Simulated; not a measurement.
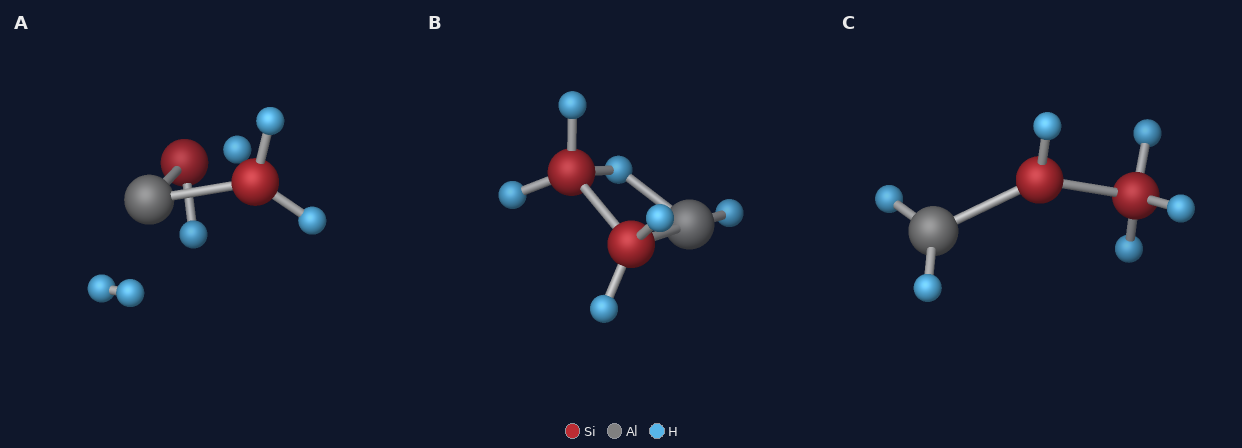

3 stationary structures of one formula. Charge +1, singlet. Geometries: PBE-D4/def2-SVP. Electronic energies: PBE-D4/def2-SVP, without zero-point energy. No frequency run is at hand to confirm each as a minimum. Each is one conformer, not always the lowest.

### Rank them by energy, lowest first.

B is lowest; C lies 22.0 kcal/mol above it, A lies 49.1 kcal/mol above it.

Run times: 3 timed runs behind this (inputs of 9 atoms) took 40 to 51 s of wall time each, on 2 threads of Intel Xeon Platinum 8259CL. The hosts were shared, and the program was a development build.
